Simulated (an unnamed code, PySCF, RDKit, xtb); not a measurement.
# NaSiSF: a search for the lowest isomer, part 2 of 2

Only the formula NaSiSF is given. Aim: find the structure of lowest free energy at 298.15 K, then its properties.

xtb, the unnamed code and PySCF; isolated molecules.

**12. Density, orbitals and dipole (PBE0/def2-TZVPD)**

Contents of input.yaml:

```yaml
basis:
  gaussian:
    orbitals: def2-TZVPD
crystal:
  periodic: [false, false, false]
  atoms:
    - {symbol: F, position_ang: [0.079524, 0.809273, -1.375798]}
    - {symbol: Na, position_ang: [-0.433227, -1.189333, -0.695036]}
    - {symbol: S, position_ang: [-0.641730, 0.281786, 1.423912]}
    - {symbol: Si, position_ang: [-0.080927, 1.726253, 0.083302]}
hamiltonian:
  xc: {name: PBE0}
output: {forces: true, orbitals: {seedname: orbitals}}
magnetization:
  spin_polarized: false
  initial_magnetization: 0
```

On the command line:

```sh
$ dft run input.yaml --threads 2 --pin off --max-ram 4350MiB --events-out events.jsonl --progress --plain --runs-dir runs
```

What it wrote (excerpt; [...] marks lines left out):

```text
Warning: RAYON_NUM_THREADS=2 ignored (pool sized by the plan → 2); use --threads N
Functional definition: PBE0
  name "PBE0"
[...]
1138 factors; their error is unknown
[...]
mean field -25838.89089391 eV, -949.5617261219 hartree, gradient 7.8e-6 eV, S^2 0.000000; 0 other end points of the search recorded, 0 dependent functions left out
[...]
reference -25838.89093299 eV, -949.5617275582 hartree; 25, 25 occupied and 139, 139 virtual orbitals, 1138 factors
Total energy: -25838.89093299 eV, -949.5617275582 hartree
Atom 0 at     0.079524     0.809273    -1.375798 Å, force    -0.001197     0.026909     0.027833 eV/Å
Atom 1 at    -0.433227    -1.189333    -0.695036 Å, force    -0.006433    -0.002007     0.026648 eV/Å
Atom 2 at    -0.641730     0.281786     1.423912 Å, force     0.032630     0.057607    -0.098822 eV/Å
Atom 3 at    -0.080927     1.726253     0.083302 Å, force    -0.025001    -0.082508     0.044340 eV/Å
Dipole moment:    -0.030055    -1.240649    -0.866493 e Å
```

Wall time 4.5 s (2 threads of Arm Neoverse V1, shared host).

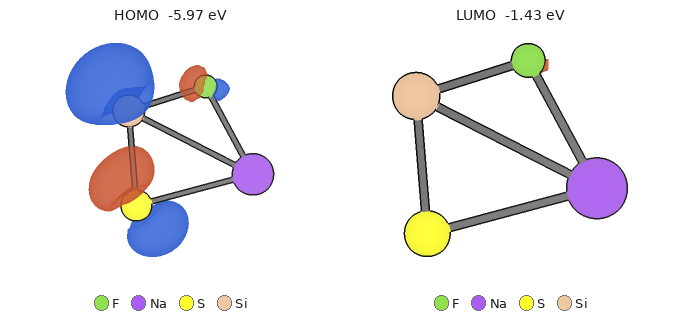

Frontier orbitals of this run, surfaces at ±0.2 Å^-3/2.

**13. Frequencies after a tight-binding relaxation (GFN2-xTB)**

Contents of start.xyz:

```xyz
4
c538
F      0.079524     0.809273    -1.375798
Na    -0.433227    -1.189333    -0.695036
S     -0.641730     0.281786     1.423912
Si    -0.080927     1.726253     0.083302
```

On the command line:

```sh
$ xtb start.xyz --gfn 2 --ohess tight
```

What it wrote (excerpt; [...] marks lines left out):

```text
* xtb version 6.7.1
[...]
          :  # basis functions                  28          :
[...]
          :  # electrons                        18          :
[...]
          :  Hamiltonian                  GFN2-xTB          :
[...]
          :  net charge                          0          :
          :  unpaired electrons                  0          :
[...]
   *** convergence criteria satisfied after 15 iterations ***
[...]
   *** GEOMETRY OPTIMIZATION CONVERGED AFTER 12 ITERATIONS ***
[...]
   *** convergence criteria satisfied after 3 iterations ***
[...]
         ::                     SUMMARY                     ::
         :::::::::::::::::::::::::::::::::::::::::::::::::::::
         :: total energy             -10.030408033445 Eh    ::
         :: gradient norm              0.000257289525 Eh/a0 ::
         :: HOMO-LUMO gap              2.445857291239 eV    ::
         ::.................................................::
         :: SCC energy               -10.057237392262 Eh    ::
         :: -> isotropic ES            0.082172897844 Eh    ::
         :: -> anisotropic ES          0.000525770792 Eh    ::
         :: -> anisotropic XC         -0.003409650409 Eh    ::
         :: -> dispersion             -0.002487758661 Eh    ::
         :: repulsion energy           0.026829358817 Eh    ::
         :: add. restraining           0.000000000000 Eh    ::
         :: total charge               0.000000000000 e     ::
         :::::::::::::::::::::::::::::::::::::::::::::::::::::
[...]
         9        2.0000           -0.3306104              -8.9964 (HOMO)
        10                         -0.2407265              -6.5505 (LUMO)
[...]
     #   Z          covCN         q      C6AA      α(0)
     1   9          1.298    -0.406    13.587     4.356
     2  11          2.112     0.623    69.145    26.910
     3  16          1.632    -0.671   172.161    22.090
     4  14          2.345     0.454   178.969    29.004
[...]
molecular dipole:
                 x           y           z       tot (Debye)
 q only:        0.215      -0.695      -1.522
   full:        0.174      -1.257      -1.792       5.581
molecular quadrupole (traceless):
[...]
          | TOTAL ENERGY              -10.030408033445 Eh   |
          | TOTAL ENTHALPY            -10.019676303930 Eh   |
          | TOTAL FREE ENERGY         -10.056299532015 Eh   |
          | GRADIENT NORM               0.000257099515 Eh/α |
[...]
```

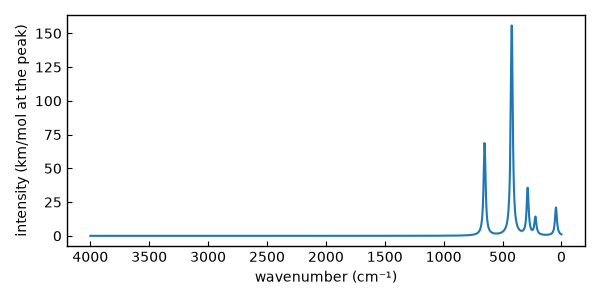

Harmonic infrared spectrum, unscaled, lines broadened by 10 cm⁻¹.

**14. Electronic excitations (TD-B3LYP/def2-SVPD)**

An in-house driver calls PySCF's response routines at TD-B3LYP/def2-SVPD; it has no typed input.

What it wrote:

```text
coarse grid: 5960 points
cycle   1  E = -949.4730816588  dE =  1.573e-01  |g| = 6.152e-01  |ddm| = 2.070e+00
cycle   2  E = -949.2460513748  dE =  2.270e-01  |g| = 1.135e+00  |ddm| = 1.918e+00
cycle   3  E = -949.5638509777  dE = -3.178e-01  |g| = 8.253e-02  |ddm| = 1.200e+00
cycle   4  E = -949.5652869091  dE = -1.436e-03  |g| = 6.218e-02  |ddm| = 1.935e-01
cycle   5  E = -949.5664773928  dE = -1.190e-03  |g| = 1.427e-02  |ddm| = 7.988e-02
cycle   6  E = -949.5665365183  dE = -5.913e-05  |g| = 1.997e-03  |ddm| = 2.304e-02
cycle   7  E = -949.5665381982  dE = -1.680e-06  |g| = 2.077e-04  |ddm| = 3.707e-03
final grid: 46592 points
cycle   8  E = -949.6606588531  dE = -2.298e-05  |g| = 2.967e-03  |ddm| = 1.367e-02
cycle   9  E = -949.6606565255  dE =  2.328e-06  |g| = 4.743e-03  |ddm| = 4.552e-03
cycle  10  E = -949.6606602512  dE = -3.726e-06  |g| = 4.229e-04  |ddm| = 3.203e-03
cycle  11  E = -949.6606602788  dE = -2.766e-08  |g| = 1.893e-04  |ddm| = 6.324e-04
cycle  12  E = -949.6606602916  dE = -1.274e-08  |g| = 4.838e-05  |ddm| = 3.241e-04
cycle  13  E = -949.6606602924  dE = -8.026e-10  |g| = 1.082e-05  |ddm| = 7.329e-05
converged SCF energy = -949.6606602924

Static polarisability (au): isotropic 70.044, principal 55.473 67.752 86.907

Singlet excitations
state   eV       nm        f      main configurations
  1   3.5551    348.8   0.08742   H->L 0.99
  2   3.7955    326.7   0.01945   H->L+1 0.94
  3   4.1731    297.1   0.01349   H-1->L 0.94
  4   4.2665    290.6   0.00191   H-2->L+1 0.92
  5   4.2944    288.7   0.06112   H-2->L 0.95
  6   4.8058    258.0   0.00076   H-1->L+1 0.58, H->L+2 0.32
  7   5.0615    245.0   0.03242   H->L+3 0.99
  8   5.0840    243.9   0.16061   H->L+2 0.67, H-1->L+1 0.25

Triplet excitations (Tamm-Dancoff, eV): 2.5389 3.3826 3.5798
```

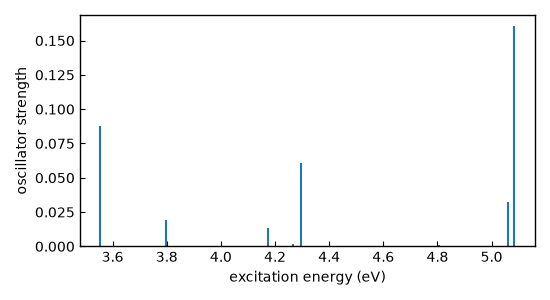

Vertical excitations as sticks.

The roots found:

```csv
excited state,energy (eV),strength
1,3.555,0.0874
2,3.796,0.0194
3,4.173,0.0135
4,4.266,0.0019
5,4.294,0.0611
6,4.806,0.0008
7,5.061,0.0324
8,5.084,0.1606
```

**15. NMR shieldings (GIAO PBE0/pcSseg-1)**

An in-house driver calls PySCF's response routines at GIAO PBE0/pcSseg-1; it has no typed input.

What it wrote:

```text
coarse grid: 5960 points
cycle   1  E = -949.3294815266  dE =  1.647e-01  |g| = 6.300e-01  |ddm| = 1.884e+00
cycle   2  E = -949.1824171722  dE =  1.471e-01  |g| = 1.026e+00  |ddm| = 1.406e+00
cycle   3  E = -949.4166539308  dE = -2.342e-01  |g| = 8.309e-02  |ddm| = 9.381e-01
cycle   4  E = -949.4180339851  dE = -1.380e-03  |g| = 5.116e-02  |ddm| = 1.601e-01
cycle   5  E = -949.4187845946  dE = -7.506e-04  |g| = 1.155e-02  |ddm| = 5.980e-02
cycle   6  E = -949.4188168791  dE = -3.228e-05  |g| = 1.282e-03  |ddm| = 1.400e-02
cycle   7  E = -949.4188172986  dE = -4.195e-07  |g| = 2.427e-04  |ddm| = 1.890e-03
final grid: 46592 points
cycle   8  E = -949.4502271515  dE = -2.186e-05  |g| = 4.572e-03  |ddm| = 1.253e-02
cycle   9  E = -949.4502217168  dE =  5.435e-06  |g| = 5.708e-03  |ddm| = 1.046e-02
cycle  10  E = -949.4502310215  dE = -9.305e-06  |g| = 1.156e-03  |ddm| = 7.907e-03
cycle  11  E = -949.4502314295  dE = -4.080e-07  |g| = 2.146e-04  |ddm| = 1.330e-03
cycle  12  E = -949.4502314351  dE = -5.583e-09  |g| = 8.759e-05  |ddm| = 1.504e-04
cycle  13  E = -949.4502314362  dE = -1.148e-09  |g| = 1.227e-05  |ddm| = 5.485e-05
cycle  14  E = -949.4502314363  dE = -3.820e-11  |g| = 2.333e-06  |ddm| = 1.448e-05
converged SCF energy = -949.4502314363

GIAO shielding tensors (ppm)
atom      isotropic    diamagn.    paramagn.     s11        s22        s33       span
  0 F      183.216     475.646    -292.430     21.078    238.257    290.312    269.235
  1 Na     566.573     629.262     -62.689    543.485    555.434    600.800     57.315
  2 S      213.005    1060.090    -847.085   -550.030    408.320    780.725   1330.754
  3 Si      40.540     875.346    -834.806   -559.239    113.655    567.204   1126.442
```

Isotropic shieldings (absolute, not shifts):

```csv
atoms,shielding (ppm)
F1,183.2
Na2,566.6
S3,213.0
Si4,40.5
```

**16. The cation at the same geometry (PBE0/def2-TZVPD)**

Contents of input.yaml:

```yaml
crystal:
  periodic: [false, false, false]
  atoms:
    - {symbol: F, position_ang: [0.079524, 0.809273, -1.375798]}
    - {symbol: Na, position_ang: [-0.433227, -1.189333, -0.695036]}
    - {symbol: S, position_ang: [-0.641730, 0.281786, 1.423912]}
    - {symbol: Si, position_ang: [-0.080927, 1.726253, 0.083302]}
basis:
  gaussian: {orbitals: def2-TZVPD}
total_charge: 1
magnetization: {spin_polarized: true, initial_magnetization: 1}
hamiltonian: {xc: pbe0}
```

On the command line:

```sh
$ dft run input.yaml --threads 2 --pin off --max-ram 4350MiB --events-out events.jsonl --progress --plain --runs-dir runs
```

What it wrote:

```text
Warning: RAYON_NUM_THREADS=2 ignored (pool sized by the plan → 2); use --threads N
[... 2 set-up lines as earlier in the session ...]
  parameter a = 0.25
  parameter kappa = 0.804
  parameter beta = 0.06672455060314922
  exchange = (1 - a)*pbe_x(kappa = kappa, mu = beta*pi^2/3) + a*exact_x
  correlation = pbe_c(beta = beta)
1138 factors; their error is unknown
mean field evaluation 1: about -25819.3649 eV, gradient 5.8e1 eV
mean field evaluation 2: about -25748.6201 eV, gradient 1.4e2 eV
mean field evaluation 4: about -25829.3236 eV, gradient 1.6e1 eV
mean field evaluation 8: about -25830.8218 eV, gradient 1.4e-1 eV
mean field evaluation 16: about -25830.8898 eV, gradient 2.6e-3 eV
mean field evaluation 32: about -25830.7091 eV, gradient 1.2e0 eV
mean field -25830.88976007 eV, -949.2676898767 hartree, gradient 2.7e-5 eV, S^2 0.760303; 4 other end points of the search recorded, 0 dependent functions left out
reference -25830.88979926 eV, -949.2676913169 hartree; 25, 24 occupied and 139, 140 virtual orbitals, 1138 factors
Total energy: -25830.88979926 eV, -949.2676913169 hartree
```

It took 12 s on 2 threads of Arm Neoverse V1, shared host; peak memory 0.51 GiB.

Difference from the parent: 8.00 eV.

**17. The anion at the same geometry (PBE0/def2-TZVPD)**

Contents of input.yaml:

```yaml
crystal:
  periodic: [false, false, false]
  atoms:
    - symbol: F
      position_ang: [0.079524, 0.809273, -1.375798]
    - symbol: Na
      position_ang: [-0.433227, -1.189333, -0.695036]
    - symbol: S
      position_ang: [-0.641730, 0.281786, 1.423912]
    - symbol: Si
      position_ang: [-0.080927, 1.726253, 0.083302]
basis:
  gaussian: {orbitals: def2-TZVPD}
total_charge: -1
magnetization: {spin_polarized: true, initial_magnetization: 1}
hamiltonian: {xc: {name: PBE0}}
scf: {lower_state_search: "off"}
```

On the command line:

```sh
$ dft run input.yaml --threads 2 --pin off --max-ram 4350MiB --events-out events.jsonl --progress --plain --runs-dir runs
```

What it wrote (excerpt; [...] marks lines left out):

```text
Warning: RAYON_NUM_THREADS=2 ignored (pool sized by the plan → 2); use --threads N
[... 2 set-up lines as earlier in the session ...]
[...]
1138 factors; their error is unknown
[...]
mean field -25839.48510343 eV, -949.5835629190 hartree, gradient 6.4e-6 eV, S^2 0.750072; 0 other end points of the search recorded, 0 dependent functions left out
reference -25839.48515676 eV, -949.5835648789 hartree; 26, 25 occupied and 138, 139 virtual orbitals, 1138 factors
Total energy: -25839.48515676 eV, -949.5835648789 hartree
Checks for a lower state left out: stability, starts, cluster_reference, orbital_swaps, neighbouring_geometries, increment
```

Run time: 4.8 s. Hardware: 2 threads of Arm Neoverse V1, shared host.

Parent less the species with the added electron: 0.59 eV.

**18. The triplet at the same geometry (PBE0/def2-TZVPD)**

input.yaml, as its differences from that of step 17:

```diff
@@ -13,5 +13,3 @@
   gaussian: {orbitals: def2-TZVPD}
-total_charge: -1
-magnetization: {spin_polarized: true, initial_magnetization: 1}
-hamiltonian: {xc: {name: PBE0}}
-scf: {lower_state_search: "off"}
+hamiltonian: {xc: pbe0}
+magnetization: {spin_polarized: true, initial_magnetization: 2}
```

On the command line:

```sh
$ dft run input.yaml --threads 2 --pin off --max-ram 4350MiB --events-out events.jsonl --progress --plain --runs-dir runs
```

What it wrote (excerpt; [...] marks lines left out):

```text
Warning: RAYON_NUM_THREADS=2 ignored (pool sized by the plan → 2); use --threads N
[... 7 set-up lines as earlier in the session ...]
1138 factors; their error is unknown
mean field evaluation 1: about -25833.1444 eV, gradient 2.8e1 eV
mean field evaluation 2: about -25829.3158 eV, gradient 4.5e1 eV
mean field evaluation 4: about -25836.4292 eV, gradient 1.6e0 eV
mean field evaluation 8: about -25836.4452 eV, gradient 9.3e-2 eV
mean field evaluation 16: about -25836.5137 eV, gradient 6.0e-4 eV
mean field -25836.51369374 eV, -949.4743656271 hartree, gradient 7.4e-5 eV, S^2 2.006058; 2 other end points of the search recorded, 0 dependent functions left out
reference -25836.51373976 eV, -949.4743673182 hartree; 26, 24 occupied and 138, 140 virtual orbitals, 1138 factors
Total energy: -25836.51373976 eV, -949.4743673182 hartree
```

It took 7.8 s on 2 threads of Arm Neoverse V1, shared host; peak memory 0.51 GiB.

It lies 2.38 eV above the singlet.

**19. Stability of the closed-shell solution (PBE0/def2-SVP)**

Contents of input.xyz:

```xyz
4

F      0.079524     0.809273    -1.375798
Na    -0.433227    -1.189333    -0.695036
S     -0.641730     0.281786     1.423912
Si    -0.080927     1.726253     0.083302
```

Contents of calc.py:

```python
from pyscf import gto, dft

mol = gto.M(
    atom='input.xyz',
    verbose=3,
    basis='def2-svp',
    max_memory=3100,
    charge=0,
)

mf = dft.RKS(mol, xc='pbe0')
mf = mf.density_fit(auxbasis='def2-universal-jkfit')
mf.max_cycle = 100
mf.grids.level = 3
mf.kernel()
if not mf.converged:
    mf = mf.newton().run(mf.mo_coeff, mf.mo_occ)

e_final = mf.e_tot
print(f'total energy: {e_final:.8f} hartree')
mo_i, mo_e, stable_i, stable_e = mf.stability(internal=True, external=True, return_status=True)
print('stable: internal', stable_i, 'external', stable_e)
```

On the command line:

```sh
$ OMP_NUM_THREADS=2 python calc.py
```

What it wrote:

```text
converged SCF energy = -949.137219485603
total energy: -949.13721949 hartree
<class 'pyscf.df.df_jk.DFRKS'> wavefunction is stable in the internal stability analysis
<class 'pyscf.df.df_jk.DFRKS'> wavefunction is stable in the real -> complex stability analysis
<class 'pyscf.df.df_jk.DFRKS'> wavefunction is stable in the RHF/RKS -> UHF/UKS stability analysis
stable: internal True external True
```

**20. Outcome**

This closing draws on all 2 parts.

| quantity | value |
| --- | --- |
| lowest structure found | [F]1[Na][S][Si]1 ‡, singlet, Cs |
| next finalist | [F][Si][S][Na] ‡, singlet, 8.9 kcal/mol higher in G |
| share at equilibrium, among the finalists | 100.0 % |
| funnel | 23 starts, 6 minima at GFN2-xTB, 8 screening runs, 3 relaxed, 3 ranked |
| harmonic wavenumbers, lowest and highest (r2SCAN-D4/def2-TZVP) | 109 and 597 cm⁻¹ |
| rotational constants, same geometry | 0.1572, 0.1362, 0.07296 cm⁻¹ |
| dipole moment (PBE0/def2-TZVPD) | 7.27 D |
| HOMO energy (PBE0/def2-TZVPD) | -5.97 eV |
| LUMO energy (PBE0/def2-TZVPD) | -1.43 eV |
| HOMO–LUMO gap (PBE0/def2-TZVPD) | 4.54 eV |
| lowest excitation (TD-B3LYP/def2-SVPD) | 3.56 eV (f = 0.087) |
| strongest of the states computed, same level | 5.08 eV (f = 0.161) |
| lowest triplet excitation, same level, Tamm-Dancoff | 2.54 eV |
| vertical ionisation energy | 8.00 eV |
| vertical electron affinity | 0.59 eV |
| vertical triplet less singlet | +2.38 eV |

In words: The lowest structure found is `[F]1[Na][S][Si]1` ‡. The next finalist is drawn with the same bonds, or is the same ion pair with the metal elsewhere. GFN2-xTB, HF/STO-3G, r2SCAN-D4/def2-SVP, r2SCAN-D4/def2-TZVP, HF/def2-TZVPP and MP2/def2-TZVPP already put its bonding pattern lowest among the structures in one piece. The search is not exhaustive (a finite list of starts, one conformer a finalist), so a lower isomer can't be ruled out. Bonds to the alkali or alkaline-earth atom are largely ionic, and its place along soft bends is ill-defined. The lowest isomer need not be the one that is made and kept in a bottle, which depends on barriers.

‡ marks the bonded skeleton alone, with all bonds drawn single: no Lewis structure was assigned that passes a check against the bond lengths.
